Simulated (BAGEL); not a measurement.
**CH6AlNO (SMILES [CH3][Al]([NH2])[OH]): a chain of runs**

We compute the energy (HF/6-31G*), then a single-point energy (NEVPT2(2,2)/6-31G*), then a single-point energy (CASPT2(2,2)/6-31G*) of CH6AlNO. 

The results are computed with BAGEL 1.2.2.

2 further runs of the same task are left out: 2 set aside as unsound or not needed.

**1. The molecule**

CH6AlNO: 10 atoms, total charge 0, spin state singlet. SMILES: `[CH3][Al]([NH2])[OH]`. The shape is that of a PBE0-D4/def2-TZVP optimisation. This is one conformer, not always the lowest.

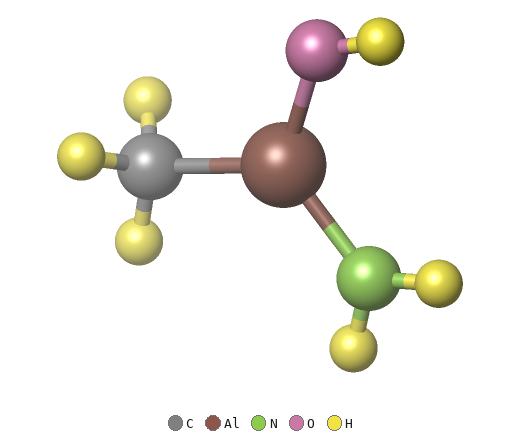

Viewed from a chosen angle; carbon grey, aluminium brown, nitrogen green, oxygen pink, hydrogen yellow.

**2. A single-point energy at HF/6-31G(d) (density fitting with svp-jkfit, spherical functions) (run 1)**

The input, calc.json:

```json
{ "bagel" : [

{
  "title" : "molecule",
  "basis" : "6-31gs.json",
  "df_basis" : "svp-jkfit",
  "angstrom" : true,
  "geometry" : [
    { "atom" : "C", "xyz" : [   -1.256301,    1.059393,   -0.079903 ] },
    { "atom" : "Al", "xyz" : [    0.360099,   -0.011807,   -0.153903 ] },
    { "atom" : "N", "xyz" : [    0.497499,   -1.553407,    0.706797 ] },
    { "atom" : "O", "xyz" : [    1.665799,    0.571493,   -1.074403 ] },
    { "atom" : "H", "xyz" : [   -1.627801,    1.276893,   -1.085303 ] },
    { "atom" : "H", "xyz" : [   -1.064700,    2.023600,    0.399900 ] },
    { "atom" : "H", "xyz" : [   -2.058001,    0.565593,    0.474697 ] },
    { "atom" : "H", "xyz" : [   -0.239801,   -1.950807,    1.265797 ] },
    { "atom" : "H", "xyz" : [    1.301299,   -2.159007,    0.719497 ] },
    { "atom" : "H", "xyz" : [    2.504899,    0.126693,   -1.170103 ] }
  ]
},
{
  "title" : "hf"
},
{
  "title" : "print",
  "file" : "orbitals.molden",
  "orbitals" : true
}

]}
```

The basis set 6-31G* is read from a file made from the Basis Set Exchange's data (not shown).

Run with:

```
BAGEL_NUM_THREADS=1 BAGEL calc.json > calc.out
```

Standard output:

```text
* using 1 threads per process

  ===============================================================
  ===============================================================

  *** Geometry ***

  { "atom" : "C", "xyz" : [     -2.374065,      2.001963,     -0.150995 ] },
  { "atom" : "Al", "xyz" : [      0.680488,     -0.022312,     -0.290835 ] },
  { "atom" : "N", "xyz" : [      0.940137,     -2.935514,      1.335653 ] },
  { "atom" : "O", "xyz" : [      3.147904,      1.079965,     -2.030327 ] },
  { "atom" : "H", "xyz" : [     -3.076098,      2.412978,     -2.050925 ] },
  { "atom" : "H", "xyz" : [     -2.011991,      3.824050,      0.755701 ] },
  { "atom" : "H", "xyz" : [     -3.889058,      1.068816,      0.897047 ] },
  { "atom" : "H", "xyz" : [     -0.453158,     -3.686491,      2.392010 ] },
  { "atom" : "H", "xyz" : [      2.459099,     -4.079932,      1.359652 ] },
  { "atom" : "H", "xyz" : [      4.733573,      0.239415,     -2.211174 ] },

  Number of auxiliary basis functions:      465

  Since a DF basis is specified, we compute 2- and 3-index integrals:
    o Being stored without compression. Storage requirement is 0.019 GB

  Number of basis functions:       72
  Number of electrons      :       40

    * METHOD: MOLECULE                             0.20

  *** RHF ***

  === Nuclear Repulsion ===
   157.8060474114

      * DIIS with orbital gradients will be used.

  === RHF iteration (6-31gs.json) ===
      0       -412.31919330          0.02950403           0.05
      1       -412.54891581          0.01751911           0.04
      2       -412.66204952          0.00176329           0.04
      3       -412.66351282          0.00063865           0.04
      4       -412.66369799          0.00012674           0.04
      5       -412.66370748          0.00003780           0.04
      6       -412.66370862          0.00001681           0.04
      7       -412.66370886          0.00000319           0.04
      8       -412.66370887          0.00000093           0.04
      9       -412.66370887          0.00000043           0.04
     10       -412.66370887          0.00000015           0.04
     11       -412.66370887          0.00000005           0.04
     12       -412.66370887          0.00000002           0.04
     13       -412.66370887          0.00000001           0.04
    * SCF iteration converged.

    * Permanent dipole moment:
           (   -0.190888,     0.746669,    -0.366949) a.u.

    * METHOD: HF                                   0.76

    * METHOD: PRINT                                0.02

  ===============================================================
```

Wall time 1.2 s (1 thread of AMD EPYC 7R13 (Zen 3), shared host); peak memory 0.15 GiB.

**3. A single-point energy at NEVPT2(2,2)/6-31G(d) (density fitting with svp-jkfit, spherical functions) (run 2)**

The input, input.json:

```json
{ "bagel" : [

{
  "title" : "molecule",
  "basis" : "6-31gs.json",
  "df_basis" : "svp-jkfit",
  "angstrom" : true,
  "geometry" : [
    { "atom" : "C", "xyz" : [   -1.256301,    1.059393,   -0.079903 ] },
    { "atom" : "Al", "xyz" : [    0.360099,   -0.011807,   -0.153903 ] },
    { "atom" : "N", "xyz" : [    0.497499,   -1.553407,    0.706797 ] },
    { "atom" : "O", "xyz" : [    1.665799,    0.571493,   -1.074403 ] },
    { "atom" : "H", "xyz" : [   -1.627801,    1.276893,   -1.085303 ] },
    { "atom" : "H", "xyz" : [   -1.064700,    2.023600,    0.399900 ] },
    { "atom" : "H", "xyz" : [   -2.058001,    0.565593,    0.474697 ] },
    { "atom" : "H", "xyz" : [   -0.239801,   -1.950807,    1.265797 ] },
    { "atom" : "H", "xyz" : [    1.301299,   -2.159007,    0.719497 ] },
    { "atom" : "H", "xyz" : [    2.504899,    0.126693,   -1.170103 ] }
  ]
},
{
  "title" : "hf"
},
{
  "title" : "nevpt2",
  "nstate" : 1,
  "nact" : 2,
  "nclosed" : 19,
  "active" : [15, 26],
  "maxiter" : 200,
  "natocc" : true,
  "ncore" : 8
},
{
  "title" : "print",
  "file" : "orbitals.molden",
  "orbitals" : true
}

]}
```

The basis set 6-31G* is read from a file made from the Basis Set Exchange's data (not shown).

Run with:

```
BAGEL_NUM_THREADS=1 BAGEL input.json > input.out
```

Standard output:

```text
* using 1 threads per process

  ===============================================================
  ===============================================================

  *** Geometry ***

  { "atom" : "C", "xyz" : [     -2.374065,      2.001963,     -0.150995 ] },
  { "atom" : "Al", "xyz" : [      0.680488,     -0.022312,     -0.290835 ] },
  { "atom" : "N", "xyz" : [      0.940137,     -2.935514,      1.335653 ] },
[... 6 lines of this table left out ...]
  { "atom" : "H", "xyz" : [      4.733573,      0.239415,     -2.211174 ] },

  Number of auxiliary basis functions:      465

  Since a DF basis is specified, we compute 2- and 3-index integrals:
    o Being stored without compression. Storage requirement is 0.019 GB

[... 18 lines left out ...]
    * SCF iteration converged.
[... 1 line left out ...]
    * Permanent dipole moment:
[... 28 lines left out ...]
    * Second-order optimization converged. *

     guess   0:   closed 1.                   open ..

  === FCI iteration ===

      0  0      -412.66357089     8.42e-02      0.00
      1  0      -412.67907960     6.15e-04      0.00
      2  0 *    -412.67908102     4.19e-16      0.00

     * ci vector, state   0, <S^2> = 0.0000
       2.     0.9957889663
       .2    -0.0916751583

  === DF-NEVPT2 calculation ===

    * 3-index integral transformation done
    * assembly done

      NEVPT2 correlation energy:   -0.5119979420      0.10

          (+0)     -0.4662807379
          (+0)'    -0.0144429950
          (+1)     -0.0031239530
          (+1)'    -0.0000000000
          (+2)     -0.0002009538
          (-1)     -0.0222214232
          (-1)'     0.0000000000
          (-2)     -0.0057278790

      NEVPT2 total energy:       -413.1910789603

    * METHOD: NEVPT2                               2.54

    * METHOD: PRINT                                0.02

  ===============================================================
```

It took 3.9 s on 1 thread of AMD EPYC 7R13 (Zen 3), shared host; peak memory 0.15 GiB.

**4. The energy at CASPT2(2,2)/6-31G(d) (density fitting with svp-jkfit, spherical functions) (run 3)**

The input, caspt2.json:

```json
{ "bagel" : [

{
  "title" : "molecule",
  "basis" : "6-31gs.json",
  "df_basis" : "svp-jkfit",
  "angstrom" : "true",
  "geometry" : [
    { "atom" : "C", "xyz" : [      -1.256301,       1.059393,      -0.079903 ] },
    { "atom" : "Al", "xyz" : [       0.360099,      -0.011807,      -0.153903 ] },
    { "atom" : "N", "xyz" : [       0.497499,      -1.553407,       0.706797 ] },
    { "atom" : "O", "xyz" : [       1.665799,       0.571493,      -1.074403 ] },
    { "atom" : "H", "xyz" : [      -1.627801,       1.276893,      -1.085303 ] },
    { "atom" : "H", "xyz" : [      -1.064700,       2.023600,       0.399900 ] },
    { "atom" : "H", "xyz" : [      -2.058001,       0.565593,       0.474697 ] },
    { "atom" : "H", "xyz" : [      -0.239801,      -1.950807,       1.265797 ] },
    { "atom" : "H", "xyz" : [       1.301299,      -2.159007,       0.719497 ] },
    { "atom" : "H", "xyz" : [       2.504899,       0.126693,      -1.170103 ] }
  ]
},

{
  "title" : "hf"
},

{
  "title" : "casscf",
  "nstate" : 1,
  "nact" : 2,
  "nclosed" : 19,
  "active" : [15, 26],
  "maxiter" : 200,
  "natocc" : "true"
},

{
  "title" : "print",
  "file" : "orbitals.molden",
  "orbitals" : "true"
},

{
  "title" : "smith",
  "method" : "caspt2",
  "ms" : "true",
  "xms" : "true",
  "sssr" : "true",
  "shift" : 0.2,
  "shift_imag" : "true",
  "ncore" : 8
}

]}
```

The basis set 6-31G* is read from a file made from the Basis Set Exchange's data (not shown).

Run with:

```
BAGEL_NUM_THREADS=1 BAGEL caspt2.json > caspt2.out
```

Standard output:

```text
* using 1 threads per process

  ===============================================================
  ===============================================================

  *** Geometry ***

  { "atom" : "C", "xyz" : [     -2.374065,      2.001963,     -0.150995 ] },
  { "atom" : "Al", "xyz" : [      0.680488,     -0.022312,     -0.290835 ] },
  { "atom" : "N", "xyz" : [      0.940137,     -2.935514,      1.335653 ] },
[... 6 lines of this table left out ...]
  { "atom" : "H", "xyz" : [      4.733573,      0.239415,     -2.211174 ] },

  Number of auxiliary basis functions:      465

  Since a DF basis is specified, we compute 2- and 3-index integrals:
    o Being stored without compression. Storage requirement is 0.019 GB

[... 18 lines left out ...]
    * SCF iteration converged.
[... 1 line left out ...]
    * Permanent dipole moment:
[... 27 lines left out ...]
    * Second-order optimization converged. *
[... 9 lines left out ...]
     * ci vector, state   0, <S^2> = 0.0000
[... 16 lines left out ...]
    * Zeroth order energy : state  0       -1.1631048667
[... 4 lines left out ...]
       #      aibj      arbs      arbi      airj      risj      airs      arst      rist         Etot      error   time
[... 10 lines left out ...]
      ------------------------------------------------------------------------------------------------------------------

    * CASPT2 energy : state  0     -413.1935672185
        w/o shift correction       -413.1912282116
        reference weight              0.8607124859

    * METHOD: SMITH                                0.55

  ===============================================================
```

Wall time 4.5 s (1 thread of AMD EPYC 7R13 (Zen 3), shared host); peak memory 0.15 GiB.

**5. Outcome**

```
                               quantity          value
         run 1, HF/6-31G*: total energy  -412.66371 Eh
        run 1, HF/6-31G*: dipole moment         2.17 D
          run 1, HF/6-31G*: HOMO energy      -10.60 eV
          run 1, HF/6-31G*: LUMO energy        3.42 eV
        run 1, HF/6-31G*: HOMO–LUMO gap       14.03 eV
run 2, NEVPT2(2,2)/6-31G*: total energy  -413.19108 Eh
run 3, CASPT2(2,2)/6-31G*: total energy  -413.19357 Eh
```
